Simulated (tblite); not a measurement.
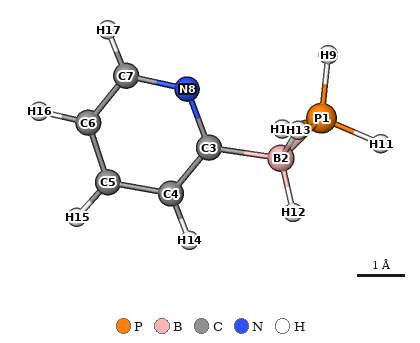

Figure 1. The starting structure (ball-and-stick view, seen at a tilt; atoms are numbered from 1 in the order of the input). Bond lengths as drawn: B–C 1.59 Å, B–H 1.18 to 1.19 Å, B–P 1.91 Å, C–C 1.36 to 1.40 Å, C–H 1.07 to 1.10 Å, C–N 1.36 Å and H–P 1.40 to 1.42 Å.

## Geometry relaxation, with input and output: C₅H₉BNP (part 1 of 2)

System: C₅H₉BNP.
Method: GFN2-xTB geometry optimisation, gas phase (tblite 0.8.0).

It belongs to a series of runs on one base structure; here: H on B replaced by 2-pyridyl.

### Log
```
step      E/eV     max force
  0    -596.21163    2.445
  1    -596.41198    1.181
  2    -596.51814    0.962
  3    -596.71175    1.005
  4    -596.76513    0.697
  5    -596.81119    0.347
  6    -596.82564    0.343
  7    -596.84632    0.265
  8    -596.85638    0.255
  9    -596.86322    0.182
 10    -596.86761    0.145
 11    -596.87124    0.130
 12    -596.87387    0.129
 13    -596.87548    0.088
 14    -596.87650    0.085
 15    -596.87752    0.098
 16    -596.87891    0.114
 17    -596.88089    0.140
 18    -596.88325    0.115
 19    -596.88555    0.112
 20    -596.88768    0.116
 21    -596.89009    0.117
 22    -596.89357    0.155
 23    -596.89853    0.174
 24    -596.90446    0.189
 25    -596.91115    0.193
 26    -596.91858    0.228
 27    -596.92668    0.257
 28    -596.93683    0.235
 29    -596.94794    0.248
 30    -596.95629    0.211
 31    -596.95115    0.405
 32    -596.96662    0.186
 33    -596.97044    0.172
 34    -596.98339    0.173
 35    -596.98802    0.173
 36    -596.99922    0.197
 37    -597.00512    0.219
 38    -597.01138    0.182
 39    -597.01482    0.188
 40    -597.01825    0.172
 41    -597.02156    0.142
 42    -597.02598    0.116
 43    -597.02954    0.137
 44    -597.03330    0.115
 45    -597.03573    0.131
 46    -597.03816    0.146
 47    -597.04186    0.200
 48    -597.04712    0.235
 49    -597.05229    0.205
 50    -597.05606    0.141
 51    -597.05894    0.137
 52    -597.06162    0.137
 53    -597.06592    0.164
 54    -597.07237    0.241
 55    -597.08211    0.286
 56    -597.09565    0.349
 57    -597.11397    0.465
 58    -597.14037    0.575
 59    -597.18239    0.893
 60    -597.18099    1.185
 61    -597.22005    1.353
 62    -597.27321    0.855
 63    -597.34166    0.600
 64    -597.38413    0.549
 65    -597.42304    0.390
 66    -597.44459    0.405
 67    -597.45611    0.318
 68    -597.46896    0.310
 69    -597.47958    0.223
 70    -597.48399    0.232
 71    -597.49765    0.290
 72    -597.50848    0.325
 73    -597.52201    0.337
 74    -597.53452    0.317
 75    -597.54392    0.215
 76    -597.55037    0.166
 77    -597.55448    0.155
 78    -597.55760    0.148
 79    -597.56059    0.108
 80    -597.56351    0.116
 81    -597.56600    0.115
 82    -597.56807    0.103
 83    -597.56994    0.101
 84    -597.57180    0.106
 85    -597.57389    0.089
 86    -597.57620    0.117
 87    -597.57882    0.122
 88    -597.58146    0.115
 89    -597.58369    0.118
 90    -597.58555    0.103
 91    -597.58733    0.124
 92    -597.58890    0.104
 93    -597.59012    0.068
 94    -597.59093    0.068
 95    -597.59157    0.059
 96    -597.59213    0.053
 97    -597.59267    0.062
 98    -597.59325    0.066
 99    -597.59385    0.061
100    -597.59429    0.045
101    -597.59451    0.026
102    -597.59463    0.025
103    -597.59473    0.026
104    -597.59487    0.034
105    -597.59500    0.030
106    -597.59510    0.020
107    -597.59516    0.016
108    -597.59520    0.018
109    -597.59525    0.014
110    -597.59530    0.019
111    -597.59537    0.021
112    -597.59544    0.020
113    -597.59549    0.015
114    -597.59552    0.013
115    -597.59555    0.012
116    -597.59558    0.018
117    -597.59563    0.022
118    -597.59568    0.016
119    -597.59573    0.013
120    -597.59575    0.008
```

### Trajectory as extended XYZ (Å, eV, eV/Å), 28 of the 121 frames kept, from step=0 to step=120
```
17
Properties=species:S:1:pos:R:3:forces:R:3 step=0 energy=-596.21163
P    -2.5769    0.5788    0.0969    1.0160  -0.8980  -0.8310
B    -1.4321   -0.4196   -1.0613   -0.2450  -0.2010  -0.3040
C     0.0113   -0.2227   -0.4270    0.3340   2.0210  -0.8200
C     0.6441   -1.1984    0.2815    0.9210  -1.5110   1.1390
C     1.9110   -0.9845    0.8314   -0.9990   0.4430  -0.7610
C     2.4509    0.2573    0.5824    1.8670   0.3960   0.8080
C     1.8226    1.2524   -0.1366   -1.9610  -1.4210  -0.3370
N     0.5884    0.9966   -0.6349    0.8250   0.1100   0.5440
H    -2.5829    1.9225   -0.2966   -0.2680  -0.4060   0.8250
H    -2.0301    0.4024    1.3902   -1.0200   0.6240  -0.3390
H    -3.8820    0.0905    0.0009    0.1750   0.6600   0.6260
H    -1.7398   -1.5723   -1.0783   -0.2220   0.0690   0.0850
H    -1.5384    0.1206   -2.1077   -0.0230  -0.0700  -0.3170
H     0.1653   -2.1706    0.4428    0.0670   0.3830  -0.1370
H     2.4379   -1.7274    1.3949    0.0900  -0.1750   0.1340
H     3.4436    0.4776    0.9965   -0.2450  -0.0570  -0.1370
H     2.3003    2.2087   -0.2850   -0.3110   0.0330  -0.1780
17
Properties=species:S:1:pos:R:3:forces:R:3 step=4 energy=-596.76513
P    -2.5051    0.5056    0.0203   -0.5000   0.3520   0.3350
B    -1.4110   -0.4446   -1.1178    0.4100  -0.2240  -0.3960
C     0.0359   -0.1863   -0.4489   -0.3250  -0.3320  -0.1890
C     0.6562   -1.1975    0.2908    0.3380   0.0180   0.0770
C     1.9162   -0.9672    0.8211   -0.2770  -0.1170  -0.0070
C     2.5096    0.2637    0.6115    0.1120  -0.0860   0.0630
C     1.8065    1.2008   -0.1140   -0.2240   0.1920  -0.0840
N     0.5981    1.0108   -0.6194    0.2780  -0.2310   0.1670
H    -2.6115    1.8660   -0.1929    0.0050  -0.0320   0.2390
H    -2.1530    0.4764    1.3563   -0.2750   0.1220   0.0700
H    -3.8518    0.1746    0.0790    0.0250   0.2010   0.1880
H    -1.7625   -1.5742   -1.0710    0.0080  -0.1880  -0.1090
H    -1.5440    0.1065   -2.1554    0.0360  -0.1650  -0.3400
H     0.1615   -2.1566    0.4332    0.1250   0.2750  -0.0700
H     2.4285   -1.7224    1.3902    0.0750  -0.1970   0.1220
H     3.4868    0.4891    1.0083    0.0540   0.0060  -0.0200
H     2.2329    2.1673   -0.3013    0.1360   0.4060  -0.0470
17
Properties=species:S:1:pos:R:3:forces:R:3 step=9 energy=-596.86322
P    -2.5245    0.5130    0.0251   -0.0780   0.0740   0.0300
B    -1.3935   -0.4723   -1.1717    0.0160   0.0510   0.1100
C     0.0470   -0.2158   -0.4762    0.0110   0.0710  -0.0200
C     0.6815   -1.1990    0.2864   -0.0250  -0.0140  -0.0500
C     1.9280   -0.9671    0.8371   -0.0150   0.0200  -0.0820
C     2.5229    0.2676    0.6179   -0.0210  -0.0110   0.0300
C     1.8086    1.2143   -0.1021    0.0000  -0.0630  -0.0360
N     0.6122    0.9875   -0.6170    0.0130   0.0850  -0.1040
H    -2.6201    1.8831   -0.1273    0.0180  -0.0240   0.0390
H    -2.2303    0.5121    1.3799   -0.0330  -0.0440  -0.0450
H    -3.8799    0.2306    0.1345    0.0120   0.1070  -0.0010
H    -1.7596   -1.6049   -1.1008    0.0350   0.0340  -0.0780
H    -1.5322    0.0580   -2.2301    0.0360  -0.1610   0.0530
H     0.1763   -2.1408    0.4261    0.0520  -0.1410   0.0320
H     2.4284   -1.7439    1.4036    0.0100   0.1080   0.0060
H     3.5046    0.4884    1.0059    0.0500   0.0320   0.0110
H     2.2237    2.2012   -0.3012   -0.0800  -0.1250   0.1060
17
Properties=species:S:1:pos:R:3:forces:R:3 step=13 energy=-596.87548
P    -2.5364    0.5224    0.0281    0.0260  -0.0240  -0.0430
B    -1.3940   -0.4700   -1.1629   -0.0200  -0.0330  -0.0120
C     0.0499   -0.2144   -0.4834   -0.0280  -0.0470   0.0270
C     0.6830   -1.2033    0.2770    0.0260  -0.0020   0.0000
C     1.9287   -0.9667    0.8292    0.0100   0.0090  -0.0170
C     2.5234    0.2687    0.6210   -0.0040  -0.0170  -0.0420
C     1.8088    1.2085   -0.1057    0.0040   0.0050  -0.0050
N     0.6169    0.9879   -0.6312   -0.0110  -0.0750   0.0300
H    -2.6176    1.8925   -0.1107    0.0240   0.0290   0.0150
H    -2.2475    0.5085    1.3822    0.0020  -0.0430  -0.0130
H    -3.8923    0.2587    0.1428   -0.0390   0.0720  -0.0310
H    -1.7516   -1.6050   -1.1178   -0.0050   0.0020   0.0720
H    -1.5234    0.0222   -2.2362   -0.0040   0.0170   0.0230
H     0.1912   -2.1555    0.4276    0.0420   0.0390  -0.0430
H     2.4303   -1.7314    1.4077    0.0120   0.0090   0.0050
H     3.5084    0.4922    1.0055   -0.0530   0.0120   0.0130
H     2.2150    2.1969   -0.2830    0.0180   0.0470   0.0200
17
Properties=species:S:1:pos:R:3:forces:R:3 step=18 energy=-596.88325
P    -2.5431    0.5283    0.0170   -0.0590   0.0610   0.0550
B    -1.4004   -0.4805   -1.1564    0.0530   0.0010   0.0160
C     0.0470   -0.2268   -0.4794    0.0240   0.0590  -0.0530
C     0.6951   -1.2116    0.2694   -0.0140  -0.0410  -0.0340
C     1.9387   -0.9671    0.8183    0.0000  -0.0280   0.0200
C     2.5243    0.2691    0.6067    0.0040   0.0180   0.0830
C     1.8053    1.2075   -0.1133   -0.0470   0.0250   0.0200
N     0.6119    0.9759   -0.6312   -0.0390   0.1080   0.0090
H    -2.5973    1.9054   -0.0929    0.0840  -0.0240   0.0000
H    -2.2575    0.4805    1.3718   -0.0210  -0.0250  -0.0180
H    -3.9131    0.3163    0.1276    0.0490   0.0170  -0.0490
H    -1.7541   -1.6129   -1.0912   -0.0560  -0.0370   0.0320
H    -1.5200    0.0065   -2.2317   -0.0110  -0.0180  -0.0240
H     0.2154   -2.1668    0.4115   -0.0280  -0.0790   0.0150
H     2.4391   -1.7191    1.4116    0.0430  -0.0500  -0.0090
H     3.4936    0.5031    1.0146    0.0850   0.0350   0.0080
H     2.2081    2.2044   -0.2622   -0.0680  -0.0230  -0.0700
17
Properties=species:S:1:pos:R:3:forces:R:3 step=22 energy=-596.89357
P    -2.5539    0.5438    0.0064    0.1310  -0.0380  -0.0430
B    -1.4014   -0.4980   -1.1487   -0.0720   0.0090   0.0120
C     0.0503   -0.2355   -0.4838   -0.0390  -0.0770   0.0740
C     0.7129   -1.2292    0.2495    0.0270   0.0480   0.0060
C     1.9533   -0.9720    0.8095   -0.0250   0.0400   0.0020
C     2.5240    0.2767    0.6095   -0.0550   0.0200   0.0350
C     1.7911    1.2106   -0.1093    0.0070   0.0000   0.0920
N     0.5951    0.9798   -0.6220    0.0190  -0.1380   0.0670
H    -2.5420    1.9207   -0.0636    0.1040   0.0500  -0.0070
H    -2.2841    0.4375    1.3568   -0.0400   0.0040   0.0710
H    -3.9320    0.4037    0.0941    0.0060  -0.0360  -0.0500
H    -1.7742   -1.6291   -1.0429    0.0070   0.1090  -0.0390
H    -1.5198   -0.0230   -2.2334   -0.0140  -0.1130   0.0280
H     0.2427   -2.1959    0.3888    0.0480   0.1080  -0.0480
H     2.4617   -1.7175    1.4103   -0.0220   0.0080  -0.0930
H     3.4914    0.5274    1.0262   -0.0820  -0.0200  -0.0680
H     2.1780    2.2120   -0.2574    0.0000   0.0250  -0.0400
17
Properties=species:S:1:pos:R:3:forces:R:3 step=27 energy=-596.92668
P    -2.5312    0.5851   -0.0184   -0.0480   0.0920   0.1300
B    -1.4247   -0.5308   -1.1111    0.0590  -0.0280  -0.0130
C     0.0364   -0.2740   -0.4609   -0.0520   0.0970   0.0020
C     0.7584   -1.2589    0.2134   -0.1170  -0.0350   0.1140
C     1.9795   -0.9658    0.7906   -0.0010  -0.0150  -0.0020
C     2.4985    0.3095    0.6386    0.0230  -0.0020  -0.1120
C     1.7374    1.2247   -0.0663   -0.1020   0.0450  -0.1650
N     0.5450    0.9569   -0.5676   -0.1450   0.1580  -0.0600
H    -2.3326    1.9553    0.0019    0.0390  -0.1060   0.0420
H    -2.3730    0.3328    1.3360   -0.0710   0.1260  -0.0380
H    -3.9315    0.6003   -0.0341    0.2530  -0.0020  -0.0430
H    -1.8364   -1.6288   -0.9311   -0.0420  -0.1520  -0.0140
H    -1.5311   -0.1477   -2.2267    0.0200  -0.0120  -0.0760
H     0.3274   -2.2411    0.3090    0.0180  -0.1580   0.0050
H     2.5149   -1.7171    1.3526    0.0640  -0.0450  -0.0020
H     3.4631    0.5829    1.0321    0.0620   0.0030   0.0870
H     2.0929    2.2287   -0.2679    0.0390   0.0360   0.1450
17
Properties=species:S:1:pos:R:3:forces:R:3 step=31 energy=-596.95115
P    -2.4782    0.6519   -0.0417   -0.0190   0.1680   0.1110
B    -1.4545   -0.6016   -1.0727   -0.1280  -0.1760  -0.0120
C    -0.0017   -0.3190   -0.4127    0.0870  -0.0640  -0.0910
C     0.7944   -1.2966    0.1975    0.0020  -0.0130  -0.2420
C     2.0176   -0.9529    0.7531   -0.0840  -0.0500  -0.0640
C     2.4691    0.3555    0.6317   -0.1550  -0.1390   0.0210
C     1.6403    1.2452   -0.0434    0.0990   0.0120   0.1590
N     0.4352    0.9467   -0.5004    0.1320  -0.1800   0.1350
H    -2.0207    1.9595    0.1394   -0.1500  -0.3760  -0.0210
H    -2.5566    0.2427    1.2899    0.0160   0.2620  -0.1900
H    -3.8457    0.9143   -0.2190    0.2910   0.0100   0.0350
H    -1.9333   -1.6629   -0.7783    0.0890   0.0860  -0.0720
H    -1.5386   -0.3473   -2.2383    0.0750   0.0160   0.2450
H     0.4693   -2.3339    0.1864   -0.0140   0.2460   0.1370
H     2.6042   -1.7116    1.2575    0.0530   0.1070  -0.0090
H     3.4196    0.6613    1.0616   -0.2210  -0.0110  -0.2030
H     1.9726    2.2608   -0.2208   -0.0740   0.1010   0.0610
17
Properties=species:S:1:pos:R:3:forces:R:3 step=36 energy=-596.99922
P    -2.4338    0.6612   -0.0457   -0.1010   0.0350   0.0310
B    -1.4687   -0.6465   -1.0481    0.1120   0.0230   0.0270
C    -0.0070   -0.3398   -0.4160   -0.0110  -0.0820   0.0170
C     0.8056   -1.3161    0.1613    0.0520  -0.0580   0.0180
C     2.0170   -0.9621    0.7225    0.1030   0.0350  -0.0570
C     2.4323    0.3540    0.6182    0.0670   0.0860   0.0110
C     1.5994    1.2591   -0.0147   -0.1470  -0.0170   0.0170
N     0.3970    0.9389   -0.4631   -0.0870  -0.0920  -0.0690
H    -1.9172    1.9161    0.1803    0.0180  -0.0060  -0.1060
H    -2.6163    0.2952    1.2767    0.0230   0.0590   0.0000
H    -3.7547    1.0152   -0.2937    0.0150   0.0360   0.0040
H    -1.9537   -1.6949   -0.7486    0.0720   0.0180  -0.0100
H    -1.5237   -0.3985   -2.2070   -0.0420   0.0410   0.0090
H     0.4892   -2.3474    0.1837   -0.1130  -0.0080  -0.0220
H     2.6452   -1.6910    1.2149   -0.0220  -0.0470   0.0120
H     3.3703    0.6790    1.0301    0.1930   0.0220   0.0330
H     1.9122    2.2896   -0.1607   -0.1320  -0.0450   0.0840
17
Properties=species:S:1:pos:R:3:forces:R:3 step=40 energy=-597.01825
P    -2.4125    0.6830   -0.0544   -0.0060   0.0600   0.0090
B    -1.4676   -0.6876   -1.0192   -0.1390  -0.0100  -0.0450
C    -0.0106   -0.3851   -0.4109   -0.0040   0.0230   0.0170
C     0.8393   -1.3472    0.1308   -0.0670   0.0580   0.0880
C     2.0483   -0.9597    0.6789   -0.0080  -0.0370   0.0430
C     2.4168    0.3758    0.6095    0.0250  -0.0940  -0.0260
C     1.5296    1.2631    0.0206    0.1470  -0.0590   0.0060
N     0.3415    0.9078   -0.4365    0.1150  -0.0210   0.0830
H    -1.7917    1.8819    0.2124   -0.0470  -0.0230  -0.1360
H    -2.6903    0.3346    1.2569   -0.0190   0.0420  -0.0190
H    -3.6791    1.1639   -0.3720    0.0340  -0.0290   0.0350
H    -1.9653   -1.7227   -0.7017    0.0330   0.0180  -0.0040
H    -1.5220   -0.4589   -2.1829   -0.0510   0.0240  -0.0040
H     0.5035   -2.3739    0.1584    0.1240  -0.0060  -0.0130
H     2.6856   -1.6802    1.1722    0.0640  -0.0270  -0.0450
H     3.3615    0.7110    1.0132   -0.0440   0.0320  -0.0340
H     1.8058    2.3063   -0.0853   -0.1570   0.0520   0.0460
17
Properties=species:S:1:pos:R:3:forces:R:3 step=44 energy=-597.03330
P    -2.4126    0.6834   -0.0531    0.0000  -0.0770  -0.0430
B    -1.4796   -0.6843   -1.0189    0.1040   0.0340   0.0280
C    -0.0141   -0.3911   -0.4058    0.0070   0.0180   0.0450
C     0.8337   -1.3471    0.1489    0.0460  -0.0390  -0.0460
C     2.0552   -0.9679    0.6793   -0.0130   0.0130   0.0030
C     2.4293    0.3660    0.6044   -0.0220   0.0410  -0.0060
C     1.5358    1.2546    0.0280   -0.0710   0.0360   0.0440
N     0.3481    0.8972   -0.4245   -0.0540   0.0560   0.0010
H    -1.7893    1.8838    0.1594    0.0260   0.0820  -0.0590
H    -2.6856    0.3627    1.2640    0.0060   0.0610   0.0280
H    -3.6736    1.1573   -0.3740   -0.0880   0.0040  -0.0020
H    -1.9511   -1.7254   -0.7058   -0.0800  -0.0750   0.0030
H    -1.5386   -0.4395   -2.1779   -0.0330   0.0040  -0.0370
H     0.5101   -2.3765    0.1620    0.0650  -0.0560   0.0500
H     2.6997   -1.6929    1.1597    0.0070   0.0080  -0.0570
H     3.3700    0.7166    1.0012    0.0260  -0.0420  -0.0120
H     1.7555    2.3150   -0.0569    0.0720  -0.0660   0.0600
17
Properties=species:S:1:pos:R:3:forces:R:3 step=49 energy=-597.05229
P    -2.4161    0.6793   -0.0557    0.0410   0.1210   0.0080
B    -1.4729   -0.6937   -1.0067   -0.1670  -0.1090  -0.0460
C    -0.0133   -0.4045   -0.3888   -0.0360  -0.0560  -0.0620
C     0.8436   -1.3634    0.1521   -0.0480   0.0440   0.0630
C     2.0666   -0.9740    0.6662    0.0690  -0.0200  -0.0970
C     2.4275    0.3630    0.5961    0.0420  -0.0330   0.0560
C     1.5090    1.2559    0.0709    0.0320  -0.0500   0.0220
N     0.3297    0.8905   -0.3941   -0.0510  -0.0540   0.1370
H    -1.7861    1.9009    0.0235   -0.0860  -0.0840  -0.0150
H    -2.6579    0.4722    1.2951    0.0480   0.0700  -0.0630
H    -3.6872    1.1274   -0.3855   -0.0400  -0.0420   0.0120
H    -1.9480   -1.7526   -0.7310    0.0060   0.0970  -0.0030
H    -1.5697   -0.4039   -2.1611    0.0770  -0.0640   0.0570
H     0.5372   -2.3990    0.2038   -0.0160   0.0510  -0.0870
H     2.7308   -1.7041    1.1081    0.0430   0.0220  -0.0010
H     3.3851    0.7001    0.9594    0.0250   0.0420   0.0420
H     1.7148    2.3180    0.0380    0.0590   0.0640  -0.0220
17
Properties=species:S:1:pos:R:3:forces:R:3 step=53 energy=-597.06592
P    -2.4189    0.6815   -0.0602   -0.0680  -0.0150  -0.0510
B    -1.4870   -0.6956   -1.0061    0.1110   0.0810   0.0840
C    -0.0222   -0.4112   -0.3789    0.0040   0.0590   0.1530
C     0.8383   -1.3615    0.1702    0.0660  -0.0580  -0.1150
C     2.0792   -0.9817    0.6517   -0.0310  -0.0040   0.0600
C     2.4397    0.3553    0.6016    0.0010   0.0150  -0.0690
C     1.5066    1.2498    0.1011   -0.0010   0.0220   0.0350
N     0.3187    0.8859   -0.3505    0.0270   0.0460   0.0020
H    -1.8257    1.9139   -0.0859   -0.0370   0.0760   0.0000
H    -2.6038    0.5527    1.3071    0.0490   0.0510  -0.0310
H    -3.7201    1.0550   -0.3739    0.0120  -0.0080   0.0400
H    -1.9520   -1.7524   -0.7531   -0.0830  -0.0760   0.0400
H    -1.5773   -0.3732   -2.1480    0.0690  -0.0800  -0.0670
H     0.5395   -2.3978    0.2162   -0.0390  -0.0260  -0.0750
H     2.7497   -1.7143    1.0797    0.0210  -0.0110  -0.0180
H     3.4074    0.6901    0.9457   -0.0430   0.0140   0.0110
H     1.7210    2.3156    0.0733   -0.0560  -0.0860   0.0000
17
Properties=species:S:1:pos:R:3:forces:R:3 step=58 energy=-597.14037
P    -2.4089    0.8029   -0.1721    0.3690   0.1370   0.1790
B    -1.5433   -0.7734   -0.8498    0.1140  -0.2580  -0.1670
C    -0.0890   -0.4999   -0.1702    0.3440  -0.3670  -0.1980
C     0.9294   -1.4404    0.0974   -0.3100   0.2480   0.1130
C     2.1907   -1.0135    0.4916   -0.0700   0.0480   0.1500
C     2.4386    0.3543    0.5691   -0.3300   0.0180   0.1790
C     1.3676    1.2086    0.3552    0.0600  -0.1080  -0.1100
N     0.1486    0.8075    0.0218   -0.0050  -0.2950   0.0040
H    -1.7725    1.9674   -0.5148   -0.3850   0.0430  -0.1420
H    -2.4637    1.0290    1.2009   -0.0470  -0.0900  -0.2460
H    -3.7428    1.1007   -0.4881    0.2250   0.0140   0.1080
H    -2.1229   -1.8119   -0.6475    0.1980   0.4820   0.2430
H    -1.4989   -0.5605   -2.0442    0.0810  -0.0470   0.2780
H     0.6659   -2.4923    0.0584    0.2070   0.1400  -0.1290
H     2.9869   -1.6972    0.7809   -0.2710  -0.0410  -0.2270
H     3.3966    0.7552    0.8815   -0.1160  -0.1380  -0.1650
H     1.5107    2.2756    0.4200   -0.0650   0.2160   0.1320
```

Time and hardware: the GFN2-xTB geometry optimisation behind this (17 atoms in its input) took 1.4 s of wall time on one thread of Arm Neoverse N1, with a peak memory of 0.18 GiB. The host was shared with other jobs, which can slow a run.
